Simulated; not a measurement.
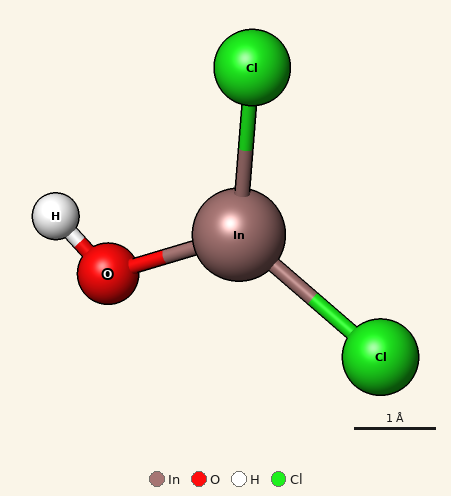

Figure 1. The input geometry (ball-and-stick view, seen at a tilt). Sticks mark near contacts. Bond lengths as drawn: Cl–In 2.34 to 2.35 Å, H–O 0.97 Å and In–O 1.99 Å.

# Molecular dynamics, with input and output: InHCl2O (part 1 of 3)

The run: molecular dynamics of InHCl2O. Method and program: RKS B3LYP/def2-SVP.

It belongs to a series of runs on one base structure; here: dynamics from the start.

## Input file
```yaml
crystal:
  periodic: [false, false, false]
  atoms:
    - { symbol: In, position_ang: [-0.008412, -0.034818, -0.02227] }
    - { symbol: O, position_ang: [0.008137, -0.125727, 1.967783] }
    - { symbol: H, position_ang: [-0.893805, -0.153114, 2.322137] }
    - { symbol: Cl, position_ang: [2.021676, 0.04478, -1.178764] }
    - { symbol: Cl, position_ang: [-2.037096, -0.012521, -1.211786] }
basis:
  gaussian: { orbitals: def2-SVP }
hamiltonian:
  xc: b3lyp
md:
  timestep: 0.5
  n_steps: 150
  ensemble: nvt_nose_hoover
  temperature: 3000.0
  initial_velocities: maxwell_boltzmann
  seed: 220518
```

Launch command:
```bash
dft run input.yaml --threads 1 --pin off --max-ram 2048MiB --backend cpu --events-out ev --progress --plain --runs-dir out
```

## Output
```
Engine: dft, x86_64-unknown-linux-gnu
Functional definition: B3LYP
  parameter a0 = 0.2
  parameter ax = 0.72
  parameter ac = 0.81
  exchange = (1 - a0 - ax)*slater_x + ax*b88_x + a0*exact_x
  correlation = (1 - ac)*vwn_rpa_c + ac*lyp_c
897 factors; integrals over basis functions are off by at most 2.2e-4 eV
mean field evaluation 1: about -32271.5290 eV, gradient 5.8e1 eV
mean field evaluation 2: about -32198.4839 eV, gradient 1.7e2 eV
mean field evaluation 4: about -32277.8329 eV, gradient 1.4e1 eV
mean field evaluation 8: about -32278.3242 eV, gradient 1.4e-1 eV
mean field evaluation 16: about -32278.3243 eV, gradient 2.3e-5 eV
mean field -32278.32426968 eV, -1186.2065378768 hartree, gradient 2.3e-5 eV, S^2 0.000000; 0 other end points of the search recorded, 0 dependent functions left out
the calculation of the forces begins
reference -32278.32451597 eV, -1186.2065469276 hartree; 32, 32 occupied and 49, 49 virtual orbitals, 897 factors
md step     0: t =     0.00 fs  T =  3000.0 K  F+E_penalty+E_count = -32278.32426968 eV  E_kin = 1.163340 eV  conserved = -32277.16092969 eV  (25 SCF iters)
these checks for a lower state are left out or cut short: starts, cluster_reference, orbital_swaps, neighbouring_geometries, increment
897 factors; integrals over basis functions are off by at most 2.4e-4 eV
mean field -32278.30752643 eV, -1186.2059225735 hartree, gradient 9.0e-6 eV, S^2 0.000000; 0 other end points of the search recorded, 0 dependent functions left out
the calculation of the forces begins
reference -32278.30777333 eV, -1186.2059316470 hartree; 32, 32 occupied and 49, 49 virtual orbitals, 897 factors
md step     1: t =     0.50 fs  T =  2958.2 K  F+E_penalty+E_count = -32278.30752643 eV  E_kin = 1.147146 eV  conserved = -32277.16038014 eV  (27 SCF iters)
[... from here on the SCF iterations and repeated set-up lines of each step are left out, up to the last step ...]
md step     2: t =     1.00 fs  T =  2851.3 K  F+E_penalty+E_count = -32278.26499868 eV  E_kin = 1.105675 eV  conserved = -32277.15932529 eV  (27 SCF iters)
md step     3: t =     1.50 fs  T =  2719.3 K  F+E_penalty+E_count = -32278.21280252 eV  E_kin = 1.054502 eV  conserved = -32277.15830510 eV  (27 SCF iters)
md step     4: t =     2.00 fs  T =  2603.3 K  F+E_penalty+E_count = -32278.16708554 eV  E_kin = 1.009519 eV  conserved = -32277.15757989 eV  (27 SCF iters)
md step     5: t =     2.50 fs  T =  2533.4 K  F+E_penalty+E_count = -32278.13960608 eV  E_kin = 0.982408 eV  conserved = -32277.15722537 eV  (27 SCF iters)
md step     6: t =     3.00 fs  T =  2524.6 K  F+E_penalty+E_count = -32278.13619834 eV  E_kin = 0.979000 eV  conserved = -32277.15724820 eV  (27 SCF iters)
md step     7: t =     3.50 fs  T =  2576.0 K  F+E_penalty+E_count = -32278.15648472 eV  E_kin = 0.998919 eV  conserved = -32277.15764541 eV  (28 SCF iters)
md step     8: t =     4.00 fs  T =  2670.7 K  F+E_penalty+E_count = -32278.19393319 eV  E_kin = 1.035648 eV  conserved = -32277.15840197 eV  (27 SCF iters)
md step     9: t =     4.50 fs  T =  2777.4 K  F+E_penalty+E_count = -32278.23629282 eV  E_kin = 1.077026 eV  conserved = -32277.15942829 eV  (27 SCF iters)
md step    10: t =     5.00 fs  T =  2855.0 K  F+E_penalty+E_count = -32278.26735143 eV  E_kin = 1.107116 eV  conserved = -32277.16044797 eV  (27 SCF iters)
md step    11: t =     5.50 fs  T =  2864.9 K  F+E_penalty+E_count = -32278.27159671 eV  E_kin = 1.110946 eV  conserved = -32277.16091749 eV  (27 SCF iters)
md step    12: t =     6.00 fs  T =  2791.9 K  F+E_penalty+E_count = -32278.24256243 eV  E_kin = 1.082661 eV  conserved = -32277.16022440 eV  (27 SCF iters)
md step    13: t =     6.50 fs  T =  2664.8 K  F+E_penalty+E_count = -32278.19135994 eV  E_kin = 1.033372 eV  conserved = -32277.15836904 eV  (27 SCF iters)
md step    14: t =     7.00 fs  T =  2551.5 K  F+E_penalty+E_count = -32278.14553438 eV  E_kin = 0.989404 eV  conserved = -32277.15657271 eV  (27 SCF iters)
md step    15: t =     7.50 fs  T =  2514.4 K  F+E_penalty+E_count = -32278.13098292 eV  E_kin = 0.975051 eV  conserved = -32277.15644023 eV  (27 SCF iters)
md step    16: t =     8.00 fs  T =  2558.5 K  F+E_penalty+E_count = -32278.14963669 eV  E_kin = 0.992150 eV  conserved = -32277.15807020 eV  (27 SCF iters)
md step    17: t =     8.50 fs  T =  2627.2 K  F+E_penalty+E_count = -32278.17804882 eV  E_kin = 1.018780 eV  conserved = -32277.15993519 eV  (27 SCF iters)
md step    18: t =     9.00 fs  T =  2652.4 K  F+E_penalty+E_count = -32278.18849927 eV  E_kin = 1.028531 eV  conserved = -32277.16072710 eV  (26 SCF iters)
md step    19: t =     9.50 fs  T =  2601.3 K  F+E_penalty+E_count = -32278.16821904 eV  E_kin = 1.008728 eV  conserved = -32277.16034707 eV  (28 SCF iters)
md step    20: t =    10.00 fs  T =  2484.9 K  F+E_penalty+E_count = -32278.12202832 eV  E_kin = 0.963609 eV  conserved = -32277.15937608 eV  (28 SCF iters)
md step    21: t =    10.50 fs  T =  2339.2 K  F+E_penalty+E_count = -32278.06440525 eV  E_kin = 0.907099 eV  conserved = -32277.15836616 eV  (28 SCF iters)
md step    22: t =    11.00 fs  T =  2203.9 K  F+E_penalty+E_count = -32278.01108370 eV  E_kin = 0.854642 eV  conserved = -32277.15760921 eV  (28 SCF iters)
md step    23: t =    11.50 fs  T =  2110.1 K  F+E_penalty+E_count = -32277.97418058 eV  E_kin = 0.818258 eV  conserved = -32277.15720303 eV  (28 SCF iters)
md step    24: t =    12.00 fs  T =  2074.7 K  F+E_penalty+E_count = -32277.96030441 eV  E_kin = 0.804542 eV  conserved = -32277.15716449 eV  (27 SCF iters)
md step    25: t =    12.50 fs  T =  2099.4 K  F+E_penalty+E_count = -32277.97008190 eV  E_kin = 0.814123 eV  conserved = -32277.15749525 eV  (28 SCF iters)
md step    26: t =    13.00 fs  T =  2170.3 K  F+E_penalty+E_count = -32277.99811272 eV  E_kin = 0.841609 eV  conserved = -32277.15818964 eV  (28 SCF iters)
md step    27: t =    13.50 fs  T =  2258.8 K  F+E_penalty+E_count = -32278.03324269 eV  E_kin = 0.875913 eV  conserved = -32277.15918259 eV  (28 SCF iters)
md step    28: t =    14.00 fs  T =  2325.4 K  F+E_penalty+E_count = -32278.05995093 eV  E_kin = 0.901746 eV  conserved = -32277.16024131 eV  (28 SCF iters)
md step    29: t =    14.50 fs  T =  2330.6 K  F+E_penalty+E_count = -32278.06239759 eV  E_kin = 0.903768 eV  conserved = -32277.16086379 eV  (27 SCF iters)
md step    30: t =    15.00 fs  T =  2254.7 K  F+E_penalty+E_count = -32278.03229046 eV  E_kin = 0.874328 eV  conserved = -32277.16040052 eV  (28 SCF iters)
md step    31: t =    15.50 fs  T =  2120.0 K  F+E_penalty+E_count = -32277.97811884 eV  E_kin = 0.822095 eV  conserved = -32277.15866810 eV  (28 SCF iters)
md step    32: t =    16.00 fs  T =  1992.7 K  F+E_penalty+E_count = -32277.92658128 eV  E_kin = 0.772736 eV  conserved = -32277.15669429 eV  (27 SCF iters)
md step    33: t =    16.50 fs  T =  1943.5 K  F+E_penalty+E_count = -32277.90677837 eV  E_kin = 0.753634 eV  conserved = -32277.15620348 eV  (27 SCF iters)
md step    34: t =    17.00 fs  T =  1989.4 K  F+E_penalty+E_count = -32277.92584413 eV  E_kin = 0.771457 eV  conserved = -32277.15766819 eV  (27 SCF iters)
md step    35: t =    17.50 fs  T =  2079.1 K  F+E_penalty+E_count = -32277.96240898 eV  E_kin = 0.806245 eV  conserved = -32277.15968942 eV  (28 SCF iters)
md step    36: t =    18.00 fs  T =  2137.9 K  F+E_penalty+E_count = -32277.98600222 eV  E_kin = 0.829047 eV  conserved = -32277.16074590 eV  (28 SCF iters)
md step    37: t =    18.50 fs  T =  2121.9 K  F+E_penalty+E_count = -32277.97930846 eV  E_kin = 0.822848 eV  conserved = -32277.16053176 eV  (27 SCF iters)
md step    38: t =    19.00 fs  T =  2034.0 K  F+E_penalty+E_count = -32277.94398690 eV  E_kin = 0.788753 eV  conserved = -32277.15959098 eV  (28 SCF iters)
md step    39: t =    19.50 fs  T =  1907.3 K  F+E_penalty+E_count = -32277.89352156 eV  E_kin = 0.739632 eV  conserved = -32277.15853000 eV  (32 SCF iters)
md step    40: t =    20.00 fs  T =  1782.8 K  F+E_penalty+E_count = -32277.84410742 eV  E_kin = 0.691331 eV  conserved = -32277.15769520 eV  (32 SCF iters)
md step    41: t =    20.50 fs  T =  1694.0 K  F+E_penalty+E_count = -32277.80892607 eV  E_kin = 0.656909 eV  conserved = -32277.15721274 eV  (32 SCF iters)
md step    42: t =    21.00 fs  T =  1661.0 K  F+E_penalty+E_count = -32277.79575296 eV  E_kin = 0.644122 eV  conserved = -32277.15710807 eV  (33 SCF iters)
md step    43: t =    21.50 fs  T =  1688.3 K  F+E_penalty+E_count = -32277.80628798 eV  E_kin = 0.654676 eV  conserved = -32277.15738427 eV  (32 SCF iters)
md step    44: t =    22.00 fs  T =  1764.1 K  F+E_penalty+E_count = -32277.83604726 eV  E_kin = 0.684100 eV  conserved = -32277.15803897 eV  (32 SCF iters)
md step    45: t =    22.50 fs  T =  1861.8 K  F+E_penalty+E_count = -32277.87456069 eV  E_kin = 0.721984 eV  conserved = -32277.15901905 eV  (31 SCF iters)
md step    46: t =    23.00 fs  T =  1942.5 K  F+E_penalty+E_count = -32277.90656972 eV  E_kin = 0.753280 eV  conserved = -32277.16011406 eV  (28 SCF iters)
md step    47: t =    23.50 fs  T =  1965.4 K  F+E_penalty+E_count = -32277.91576395 eV  E_kin = 0.762154 eV  conserved = -32277.16084101 eV  (28 SCF iters)
md step    48: t =    24.00 fs  T =  1907.2 K  F+E_penalty+E_count = -32277.89244860 eV  E_kin = 0.739573 eV  conserved = -32277.16052337 eV  (27 SCF iters)
md step    49: t =    24.50 fs  T =  1785.7 K  F+E_penalty+E_count = -32277.84327599 eV  E_kin = 0.692464 eV  conserved = -32277.15887019 eV  (28 SCF iters)
md step    50: t =    25.00 fs  T =  1665.6 K  F+E_penalty+E_count = -32277.79421746 eV  E_kin = 0.645874 eV  conserved = -32277.15679927 eV  (28 SCF iters)
md step    51: t =    25.50 fs  T =  1621.6 K  F+E_penalty+E_count = -32277.77609270 eV  E_kin = 0.628835 eV  conserved = -32277.15610645 eV  (28 SCF iters)
md step    52: t =    26.00 fs  T =  1678.2 K  F+E_penalty+E_count = -32277.79900605 eV  E_kin = 0.650783 eV  conserved = -32277.15748235 eV  (29 SCF iters)
md step    53: t =    26.50 fs  T =  1786.9 K  F+E_penalty+E_count = -32277.84280719 eV  E_kin = 0.692915 eV  conserved = -32277.15959771 eV  (28 SCF iters)
md step    54: t =    27.00 fs  T =  1869.4 K  F+E_penalty+E_count = -32277.87553276 eV  E_kin = 0.724924 eV  conserved = -32277.16079910 eV  (28 SCF iters)
md step    55: t =    27.50 fs  T =  1876.2 K  F+E_penalty+E_count = -32277.87750004 eV  E_kin = 0.727541 eV  conserved = -32277.16066144 eV  (28 SCF iters)
md step    56: t =    28.00 fs  T =  1806.3 K  F+E_penalty+E_count = -32277.84894364 eV  E_kin = 0.700447 eV  conserved = -32277.15971700 eV  (27 SCF iters)
md step    57: t =    28.50 fs  T =  1692.4 K  F+E_penalty+E_count = -32277.80317707 eV  E_kin = 0.656290 eV  conserved = -32277.15861238 eV  (32 SCF iters)
md step    58: t =    29.00 fs  T =  1576.7 K  F+E_penalty+E_count = -32277.75694147 eV  E_kin = 0.611426 eV  conserved = -32277.15772799 eV  (32 SCF iters)
md step    59: t =    29.50 fs  T =  1494.7 K  F+E_penalty+E_count = -32277.72414508 eV  E_kin = 0.579625 eV  conserved = -32277.15720565 eV  (32 SCF iters)
md step    60: t =    30.00 fs  T =  1468.0 K  F+E_penalty+E_count = -32277.71319079 eV  E_kin = 0.569273 eV  conserved = -32277.15707421 eV  (33 SCF iters)
md step    61: t =    30.50 fs  T =  1502.2 K  F+E_penalty+E_count = -32277.72621921 eV  E_kin = 0.582527 eV  conserved = -32277.15733599 eV  (33 SCF iters)
md step    62: t =    31.00 fs  T =  1586.4 K  F+E_penalty+E_count = -32277.75899071 eV  E_kin = 0.615169 eV  conserved = -32277.15798791 eV  (32 SCF iters)
md step    63: t =    31.50 fs  T =  1693.9 K  F+E_penalty+E_count = -32277.80108350 eV  E_kin = 0.656843 eV  conserved = -32277.15897723 eV  (32 SCF iters)
md step    64: t =    32.00 fs  T =  1785.4 K  F+E_penalty+E_count = -32277.83708280 eV  E_kin = 0.692347 eV  conserved = -32277.16009355 eV  (32 SCF iters)
md step    65: t =    32.50 fs  T =  1819.3 K  F+E_penalty+E_count = -32277.85032555 eV  E_kin = 0.705494 eV  conserved = -32277.16084803 eV  (30 SCF iters)
md step    66: t =    33.00 fs  T =  1771.1 K  F+E_penalty+E_count = -32277.83066703 eV  E_kin = 0.686806 eV  conserved = -32277.16054873 eV  (28 SCF iters)
md step    67: t =    33.50 fs  T =  1657.9 K  F+E_penalty+E_count = -32277.78445436 eV  E_kin = 0.642911 eV  conserved = -32277.15888611 eV  (28 SCF iters)
md step    68: t =    34.00 fs  T =  1544.5 K  F+E_penalty+E_count = -32277.73775560 eV  E_kin = 0.598942 eV  conserved = -32277.15678438 eV  (28 SCF iters)
md step    69: t =    34.50 fs  T =  1506.8 K  F+E_penalty+E_count = -32277.72178699 eV  E_kin = 0.584290 eV  conserved = -32277.15607989 eV  (28 SCF iters)
md step    70: t =    35.00 fs  T =  1569.3 K  F+E_penalty+E_count = -32277.74680955 eV  E_kin = 0.608540 eV  conserved = -32277.15748676 eV  (28 SCF iters)
md step    71: t =    35.50 fs  T =  1682.8 K  F+E_penalty+E_count = -32277.79228642 eV  E_kin = 0.652545 eV  conserved = -32277.15964523 eV  (31 SCF iters)
md step    72: t =    36.00 fs  T =  1767.7 K  F+E_penalty+E_count = -32277.82571348 eV  E_kin = 0.685497 eV  conserved = -32277.16086463 eV  (31 SCF iters)
md step    73: t =    36.50 fs  T =  1774.0 K  F+E_penalty+E_count = -32277.82721190 eV  E_kin = 0.687922 eV  conserved = -32277.16071719 eV  (31 SCF iters)
md step    74: t =    37.00 fs  T =  1701.1 K  F+E_penalty+E_count = -32277.79721593 eV  E_kin = 0.659670 eV  conserved = -32277.15975270 eV  (28 SCF iters)
md step    75: t =    37.50 fs  T =  1582.7 K  F+E_penalty+E_count = -32277.74939748 eV  E_kin = 0.613727 eV  conserved = -32277.15863040 eV  (31 SCF iters)
md step    76: t =    38.00 fs  T =  1461.6 K  F+E_penalty+E_count = -32277.70082242 eV  E_kin = 0.566760 eV  conserved = -32277.15773434 eV  (32 SCF iters)
md step    77: t =    38.50 fs  T =  1373.9 K  F+E_penalty+E_count = -32277.66562891 eV  E_kin = 0.532776 eV  conserved = -32277.15720452 eV  (32 SCF iters)
md step    78: t =    39.00 fs  T =  1341.8 K  F+E_penalty+E_count = -32277.65237553 eV  E_kin = 0.520326 eV  conserved = -32277.15706676 eV  (32 SCF iters)
md step    79: t =    39.50 fs  T =  1371.2 K  F+E_penalty+E_count = -32277.66332704 eV  E_kin = 0.531705 eV  conserved = -32277.15732057 eV  (32 SCF iters)
md step    80: t =    40.00 fs  T =  1451.4 K  F+E_penalty+E_count = -32277.69437282 eV  E_kin = 0.562835 eV  conserved = -32277.15796119 eV  (32 SCF iters)
md step    81: t =    40.50 fs  T =  1556.3 K  F+E_penalty+E_count = -32277.73523681 eV  E_kin = 0.603513 eV  conserved = -32277.15893683 eV  (31 SCF iters)
md step    82: t =    41.00 fs  T =  1647.0 K  F+E_penalty+E_count = -32277.77062997 eV  E_kin = 0.638657 eV  conserved = -32277.16004285 eV  (28 SCF iters)
md step    83: t =    41.50 fs  T =  1681.5 K  F+E_penalty+E_count = -32277.78387994 eV  E_kin = 0.652055 eV  conserved = -32277.16080222 eV  (28 SCF iters)
md step    84: t =    42.00 fs  T =  1634.6 K  F+E_penalty+E_count = -32277.76451126 eV  E_kin = 0.633877 eV  conserved = -32277.16053109 eV  (28 SCF iters)
md step    85: t =    42.50 fs  T =  1521.5 K  F+E_penalty+E_count = -32277.71812489 eV  E_kin = 0.590009 eV  conserved = -32277.15890479 eV  (28 SCF iters)
md step    86: t =    43.00 fs  T =  1404.8 K  F+E_penalty+E_count = -32277.66993282 eV  E_kin = 0.544759 eV  conserved = -32277.15680409 eV  (28 SCF iters)
md step    87: t =    43.50 fs  T =  1359.8 K  F+E_penalty+E_count = -32277.65090530 eV  E_kin = 0.527302 eV  conserved = -32277.15604598 eV  (28 SCF iters)
md step    88: t =    44.00 fs  T =  1412.9 K  F+E_penalty+E_count = -32277.67202192 eV  E_kin = 0.547900 eV  conserved = -32277.15739498 eV  (28 SCF iters)
md step    89: t =    44.50 fs  T =  1517.3 K  F+E_penalty+E_count = -32277.71376909 eV  E_kin = 0.588389 eV  conserved = -32277.15954787 eV  (28 SCF iters)
md step    90: t =    45.00 fs  T =  1594.8 K  F+E_penalty+E_count = -32277.74409790 eV  E_kin = 0.618428 eV  conserved = -32277.16080513 eV  (27 SCF iters)
```

Timing: the B3LYP/def2-SVP dynamics run behind this (5 atoms in its input) took 13 min on one thread of AMD EPYC 7R43 (Zen 3), with a peak memory of 0.19 GiB. The host was shared, and the program was a development build.
